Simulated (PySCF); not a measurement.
```yaml
atoms:
  - { symbol: C, position_ang: [-3.3245, 0.0743, 0.9890] }
  - { symbol: C, position_ang: [-2.0161, 0.7397, 0.5806] }
  - { symbol: N, position_ang: [-0.9820, -0.2561, 0.4871] }
  - { symbol: C, position_ang: [0.1929, 0.0747, 0.1562] }
  - { symbol: C, position_ang: [1.2434, -0.9041, 0.0572] }
  - { symbol: C, position_ang: [2.4816, -0.5834, -0.2855] }
  - { symbol: C, position_ang: [3.8626, -0.9015, -0.5644] }
  - { symbol: C, position_ang: [3.4982, 0.3694, -0.6735] }
  - { symbol: H, position_ang: [-3.6041, -0.6747, 0.2532] }
  - { symbol: H, position_ang: [-4.1197, 0.8119, 1.0660] }
  - { symbol: H, position_ang: [-3.2033, -0.4191, 1.9493] }
  - { symbol: H, position_ang: [-2.1437, 1.2501, -0.3850] }
  - { symbol: H, position_ang: [-1.7425, 1.5080, 1.3185] }
  - { symbol: H, position_ang: [0.4829, 1.1143, -0.0728] }
  - { symbol: H, position_ang: [0.9784, -1.9275, 0.2760] }
  - { symbol: H, position_ang: [4.6242, -1.6397, -0.6325] }
  - { symbol: H, position_ang: [3.7646, 1.3756, -0.8906] }
```

Geometry: GFN2-xTB.

Theory: PBE0/def2-SVPD, SCF density, gas phase in PySCF.

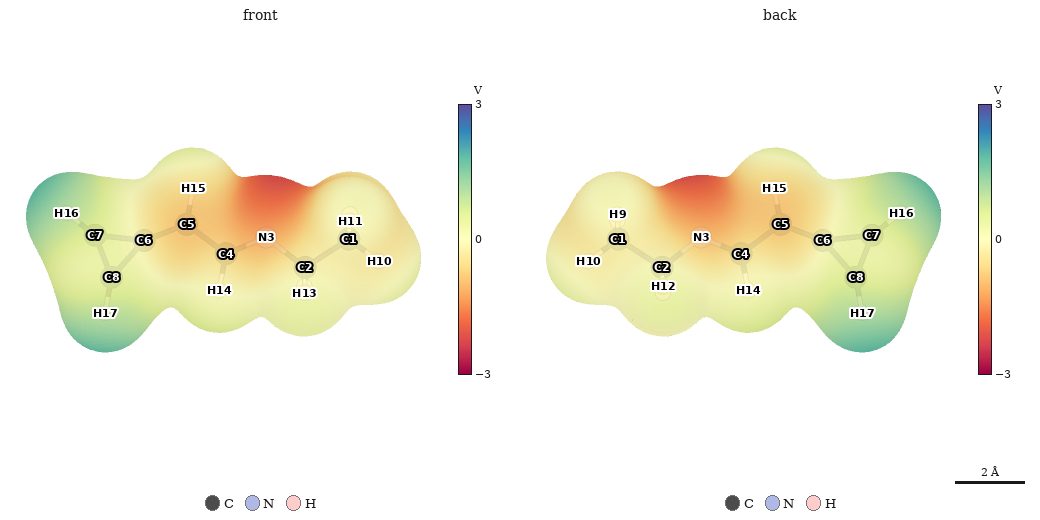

C₇H₉N (SMILES CC/N=C/C=C1C=C1). The molecular electrostatic potential painted on the density surface at 0.002 e/bohr³, seen from the front and from behind; red is negative and blue positive.

Which sites attract a positive test charge, and which a negative one?

Answer. A positive charge is drawn to the negative regions and a negative charge to the positive ones. The most negative region (about −2.1 V) lies over N3, the most positive (about +1.8 V) over H16 and H17. N3 is a likely acceptor of a hydrogen bond.

What dipole moment does the calculation give?

Answer. Its dipole moment is 4.41 D.

Time and hardware: the TDDFT PBE0/def2-SVPD run behind this (17 atoms in its input) took 52 s of wall time on one thread of Intel Xeon Platinum 8488C, with a peak memory of 0.94 GiB. The host was shared with other jobs.
